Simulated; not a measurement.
# Geometry relaxation of HfN (part 1 of 2)

- system: HfN (2 atoms in the cell)
- method: DFT, PBEsol, plane waves, PAW, no spin polarisation

The structure was built on a prototype by a generator; it need not be a known phase. Figures and captions count atoms from 1; the log counts them from 0 in places.

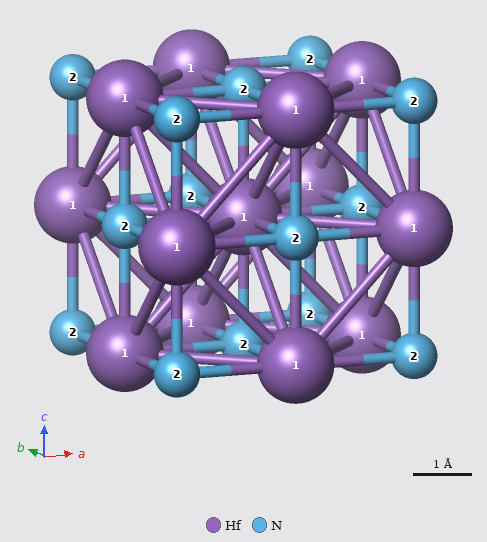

Fig. 1: The structure as given in the input (ball-and-stick view of the cell 4 times as large as that of the calculation, set on its symmetry axes, seen slightly off an axis; atoms are numbered from 1 in the order of the input).

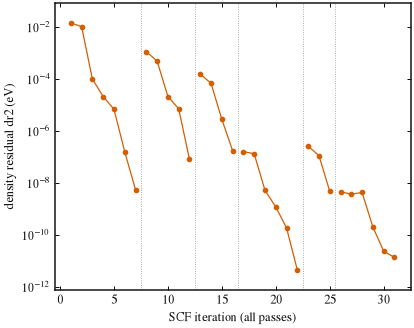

Fig. 2: Convergence of the self-consistent field: density residual dr2 against the SCF iteration. The dotted lines part the SCF passes of the relaxation: geometry steps, rejected trials and re-solves on a re-selected basis. The 6 passes take 3 to 7 iterations each, 31 in all.

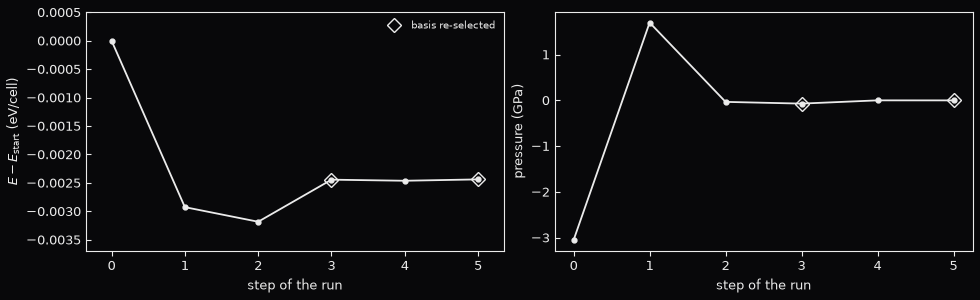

Fig. 3: Progress of the relaxation, step by step (the first geometry is step 0 here and step 1 in the log). No atom moves by more than 0.005 Å relative to the cell. After 3 geometry steps the energy has fallen by 2.5 meV per cell of the calculation. All forces vanish by symmetry, so only the cell relaxes. The pressure goes from −3.05 to 0.00 GPa. 1 further SCF at an unchanged geometry re-selected the plane-wave basis for the new cell. The energy change given includes the shifts at the re-selections in mid-walk, which come without any move. A last SCF at the same geometry on a re-selected plane-wave basis shifts the energy by +0.0 meV per cell of the calculation.

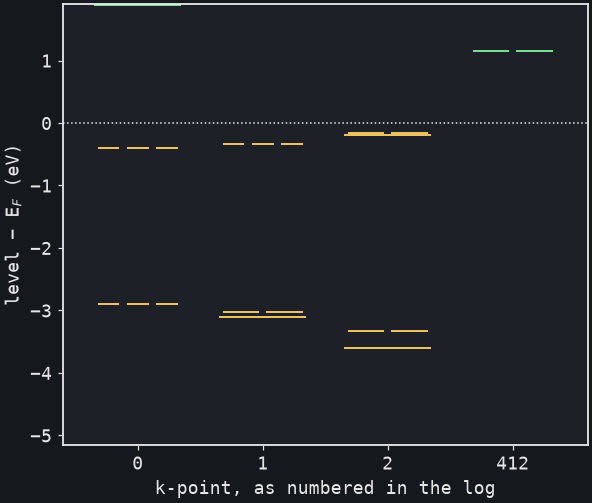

Fig. 4: Kohn–Sham levels near the Fermi level (dotted) at the few k-points that the log prints; levels within 0.02 eV of each other stand side by side. The system is metallic on the full mesh.

These pictures come from the run below.

The input:
```yaml
crystal:
  lattice:
    - [0.0, 2.2590026142, 2.2590026142]
    - [2.2590026142, 0.0, 2.2590026142]
    - [2.2590026142, 2.2590026142, 0.0]
  atoms:
    - { symbol: Hf, position: [0.5, 0.5, 0.5] }
    - { symbol: "N", position: [0.0, 0.0, 0.0] }
basis:
  ecutwfc: 420
kpoints:
  mp_grid: { grid: [24, 24, 24] }
hamiltonian:
  xc: pbesol
scf:
  occupations: { method: fermi_dirac, width: 0.025 }
  mixing: { algorithm: msr1, beta: 0.1, ndim: 16 }
output:
  forces: true
  eigenvalues: true
  stress: true
relax:
  adjacent_minimum: "off"
  f_tol: 0.005
  max_steps: 80
  cell: { stress_tol: 0.05 }
```

Command:
```bash
dft run input.yaml --threads 2 --pin off --max-ram 5632MiB --backend cpu --events-out ev --progress --plain --runs-dir out
```

The program's output:
```
Engine: dft, x86_64-unknown-linux-gnu
Pseudopotentials: kind: paw
Pseudopotential: Hf, paw, valence charge 26, recommended cutoff 420 eV (normal), Hf.paw
Pseudopotential: N, paw, valence charge 5, recommended cutoff 420 eV (normal), N.paw
Functional definition: PBEsol
  exchange = pbesol_x
  correlation = pbesol_c
Crystal: 2 atoms, lattice volume = 23.056 Å³
Basis set: ecut = 420 eV, 459 PW (Γ), exchange–correlation on 48×48×48 points (8 copies of the dense FFT grid, shifted against one another)
Bands: 20, of which v1, the nominal top of the filled ones, is band 16 counted from 1 (15 counted from 0)
Symmetry: 48 space group operations
Space group: Fm-3m (ITA 225), of the structure as read, at distance tolerance 2.8e-5 Å
k-points: 413 of 13824
Non-local potential: Hf, projectors of the file, l = 0: 3, l = 1: 2, l = 2: 2, l = 3: 3
Non-local potential: N, projectors of the file, l = 0: 2, l = 1: 2, l = 2: 1
PAW form: soft (Blöchl's): semilocal exchange-correlation on the pseudo side does not see the compensation charge
PAW frozen core: Hf, regenerated for the run's functional, and the local potential with it (the file was generated under x = pbe(κ = 0.804, μ = 0.2195149727645171), c = pbe(β = 0.06672455060314922))
PAW frozen core: N, regenerated for the run's functional, and the local potential with it (the file was generated under x = pbe(κ = 0.804, μ = 0.2195149727645171), c = pbe(β = 0.06672455060314922))
PAW one-centre angular grid: Hf, 590 points (default); XC on 64 Gauss nodes
PAW one-centre angular grid: N, 110 points (default); XC on 64 Gauss nodes
Initial density: superposition of atomic densities (neutral atoms: chi_scale 0, normalization atom), corrected by the library's trained network
Initial wavefunctions: pseudopotential atomic-orbital guess
Functional: x = pbesol(κ = 0.804, μ = 0.12345679012345678), c = pbesol(β = 0.046)
SCF iter   1: F=—  HF=-15980.250699 eV  |F-HF|=—  |Δ(HF+E_count)|=         —  Δρ=8.43e-3  dr2=1.44e-2  ethr=1.77e-3  ⟨swp⟩=5.6  Hψ=35536  notcnv=0
preconditioner: auto → none  [metal: Δε(μ)=0.013 eV  Ē_g=18.957 eV  σ=0.025 eV  W_gap=0.13  n_scr=14 (ndim 16)  ℏωp=41.6 eV  f_vac=0.000  D(μ)=0.54/eV (n_scr^D=0)  sad-step TF]
SCF iter   2: F=—  HF=-15980.249365 eV  |F-HF|=—  |Δ(HF+E_count)|=   1.33e-3  Δρ=7.18e-3  dr2=1.04e-2  ethr=4.66e-5  ⟨swp⟩=1.8  Hψ=12232  notcnv=0  defer=16
SCF iter   3: F=—  HF=-15980.246564 eV  |F-HF|=—  |Δ(HF+E_count)|=   2.80e-3  Δρ=9.22e-4  dr2=9.96e-5  ethr=3.37e-5  ⟨swp⟩=2.0  Hψ=14445  notcnv=0  defer=16
SCF iter   4: F=—  HF=-15980.246521 eV  |F-HF|=—  |Δ(HF+E_count)|=   4.32e-5  Δρ=4.36e-4  dr2=2.12e-5  ethr=3.21e-7  ⟨swp⟩=2.1  Hψ=13657  notcnv=0  defer=16
SCF iter   5: F=—  HF=-15980.246520 eV  |F-HF|=—  |Δ(HF+E_count)|=   1.52e-6  Δρ=1.94e-4  dr2=6.83e-6  ethr=6.85e-8  ⟨swp⟩=2.0  Hψ=14529  notcnv=0  defer=16
SCF iter   6: F=—  HF=-15980.246519 eV  |F-HF|=—  |Δ(HF+E_count)|=   9.48e-7  Δρ=4.60e-5  dr2=1.57e-7  ethr=2.20e-8  ⟨swp⟩=2.0  Hψ=12571  notcnv=0  defer=16
SCF iter   7: F=-15980.246519 eV  HF=-15980.246519 eV  |F-HF|=2.48e-9  |Δ(HF+E_count)|=   1.83e-8  Δρ=9.18e-6  dr2=5.44e-9  ethr=3.23e-10  ⟨swp⟩=6.0  Hψ=34393  notcnv=0
SCF 1 converged in 7 iterations: F = -15980.246519 eV  dr2 = 5.44e-9
  greatest PAW one-centre occupation: 0.998 electrons in one spin orbital (limit 2), on the Hf atom at site 0 (counted from 0), in its partial waves of l = 3
relax step   1: F+E_penalty+E_count = -15980.24651875 eV  Δ(F+E_penalty+E_count) = +0.000e0 eV  max|allowed force component| = 1.378e-28 eV/Å  Δτ_max = 0.0000 Å  P = -3.049 GPa  Ω = 23.056 Å³  (7 SCF iters, dr2 threshold 1.00e-7 eV, accepted)
Crystal: 2 atoms, lattice volume = 22.675 Å³
Initial density: handed on by an earlier stage of this run
Initial wavefunctions: those handed on with the density
iter 1 solved again at ethr=3.80e-6 eV; its pass at ethr=3.10e-3 eV (dr2=1.18e-3 eV) is discarded
SCF iter   1: F=—  HF=-15980.249706 eV  |F-HF|=—  |Δ(HF+E_count)|=         —  Δρ=2.26e-3  dr2=1.13e-3  ethr=3.80e-6  ⟨swp⟩=2.1  Hψ=41795  notcnv=0
preconditioner: auto → none  [metal: Δε(μ)=0.015 eV  Ē_g=19.061 eV  σ=0.025 eV  W_gap=0.14  n_scr=14 (ndim 16)  ℏωp=42.0 eV  f_vac=0.000  D(μ)=0.53/eV (n_scr^D=0)]
SCF iter   2: F=—  HF=-15980.249555 eV  |F-HF|=—  |Δ(HF+E_count)|=   1.51e-4  Δρ=1.52e-3  dr2=4.91e-4  ethr=3.65e-6  ⟨swp⟩=1.1  Hψ=8312  notcnv=0
SCF iter   3: F=—  HF=-15980.249443 eV  |F-HF|=—  |Δ(HF+E_count)|=   1.13e-4  Δρ=3.70e-4  dr2=2.12e-5  ethr=1.58e-6  ⟨swp⟩=2.0  Hψ=11427  notcnv=0
SCF iter   4: F=—  HF=-15980.249447 eV  |F-HF|=—  |Δ(HF+E_count)|=   4.67e-6  Δρ=1.79e-4  dr2=7.12e-6  ethr=6.85e-8  ⟨swp⟩=2.0  Hψ=14682  notcnv=0
SCF iter   5: F=-15980.249446 eV  HF=-15980.249446 eV  |F-HF|=1.10e-7  |Δ(HF+E_count)|=   1.00e-6  Δρ=2.72e-5  dr2=8.11e-8  ethr=6.45e-10  ⟨swp⟩=3.7  Hψ=33975  notcnv=0
SCF 2 converged in 5 iterations: F = -15980.249446 eV  dr2 = 8.11e-8
relax step   2: F+E_penalty+E_count = -15980.24944614 eV  Δ(F+E_penalty+E_count) = -2.927e-3 eV  max|allowed force component| = 4.838e-29 eV/Å  Δτ_max = 0.0000 Å  P = +1.698 GPa  Ω = 22.675 Å³  energy of the carried Pulay correction = +1.238e-3 eV  (5 SCF iters, dr2 threshold 2.00e-7 eV, accepted)
Crystal: 2 atoms, lattice volume = 22.810 Å³
iter 1 solved again at ethr=5.24e-7 eV; its pass at ethr=3.10e-3 eV (dr2=1.63e-4 eV) is discarded
SCF iter   1: F=—  HF=-15980.249740 eV  |F-HF|=—  |Δ(HF+E_count)|=         —  Δρ=8.35e-4  dr2=1.55e-4  ethr=5.24e-7  ⟨swp⟩=2.0  Hψ=40552  notcnv=0
preconditioner: auto → none  [metal: Δε(μ)=0.013 eV  Ē_g=19.045 eV  σ=0.025 eV  W_gap=0.13  n_scr=14 (ndim 16)  ℏωp=41.9 eV  f_vac=0.000  D(μ)=0.53/eV (n_scr^D=0)]
SCF iter   2: F=—  HF=-15980.249717 eV  |F-HF|=—  |Δ(HF+E_count)|=   2.28e-5  Δρ=5.67e-4  dr2=6.81e-5  ethr=5.00e-7  ⟨swp⟩=1.1  Hψ=8298  notcnv=0
SCF iter   3: F=—  HF=-15980.249702 eV  |F-HF|=—  |Δ(HF+E_count)|=   1.53e-5  Δρ=1.36e-4  dr2=2.80e-6  ethr=2.20e-7  ⟨swp⟩=2.0  Hψ=11719  notcnv=0
SCF iter   4: F=-15980.249703 eV  HF=-15980.249703 eV  |F-HF|=3.35e-8  |Δ(HF+E_count)|=   8.33e-7  Δρ=3.02e-5  dr2=1.75e-7  ethr=6.45e-10  ⟨swp⟩=3.4  Hψ=37712  notcnv=0
SCF 3 converged in 4 iterations: F = -15980.249703 eV  dr2 = 1.75e-7
relax step   3: F+E_penalty+E_count = -15980.24970252 eV  Δ(F+E_penalty+E_count) = -2.564e-4 eV  max|allowed force component| = 4.076e-29 eV/Å  Δτ_max = 0.0000 Å  P = -0.034 GPa  Ω = 22.810 Å³  energy of the carried Pulay correction = +7.976e-4 eV  (4 SCF iters, dr2 threshold 2.00e-7 eV, accepted)
Initial wavefunctions: pseudopotential atomic-orbital guess (no wavefunctions were taken with the density)
iter 1 solved again at ethr=1.26e-8 eV; its pass at ethr=3.10e-3 eV (dr2=3.89e-6 eV) is discarded
SCF iter   1: F=—  HF=-15980.248965 eV  |F-HF|=—  |Δ(HF+E_count)|=         —  Δρ=5.63e-5  dr2=1.61e-7  ethr=1.26e-8  ⟨swp⟩=3.5  Hψ=61599  notcnv=0
preconditioner: auto → none  [metal: Δε(μ)=0.012 eV  Ē_g=19.041 eV  σ=0.025 eV  W_gap=0.12  n_scr=14 (ndim 16)  ℏωp=41.9 eV  f_vac=0.000  D(μ)=0.53/eV (n_scr^D=0)]
SCF iter   2: F=—  HF=-15980.248962 eV  |F-HF|=—  |Δ(HF+E_count)|=   2.83e-6  Δρ=5.09e-5  dr2=1.32e-7  ethr=5.20e-10  ⟨swp⟩=1.4  Hψ=9489  notcnv=0
SCF iter   3: F=—  HF=-15980.248963 eV  |F-HF|=—  |Δ(HF+E_count)|=   1.29e-7  Δρ=1.23e-5  dr2=5.18e-9  ethr=4.27e-10  ⟨swp⟩=2.0  Hψ=14671  notcnv=0
SCF iter   4: F=—  HF=-15980.248963 eV  |F-HF|=—  |Δ(HF+E_count)|=   1.25e-8  Δρ=3.37e-6  dr2=1.19e-9  ethr=1.67e-11  ⟨swp⟩=2.0  Hψ=14661  notcnv=0
SCF iter   5: F=—  HF=-15980.248963 eV  |F-HF|=—  |Δ(HF+E_count)|=  5.82e-11  Δρ=1.41e-6  dr2=1.84e-10  ethr=3.85e-12  ⟨swp⟩=2.0  Hψ=9695  notcnv=0
SCF iter   6: F=-15980.248963 eV  HF=-15980.248963 eV  |F-HF|=1.09e-11  |Δ(HF+E_count)|=  7.28e-12  Δρ=2.34e-7  dr2=4.40e-12  ethr=1.00e-12  ⟨swp⟩=4.9  Hψ=42539  notcnv=0
SCF 4 converged in 6 iterations: F = -15980.248963 eV  dr2 = 4.40e-12
```

Timing: the run behind this (2 atoms in its input) took 24 s of wall time on 2 threads of Intel Xeon Platinum 8488C (Sapphire Rapids), with a peak memory of 0.53 GiB. The host was shared, and the program was a development build.
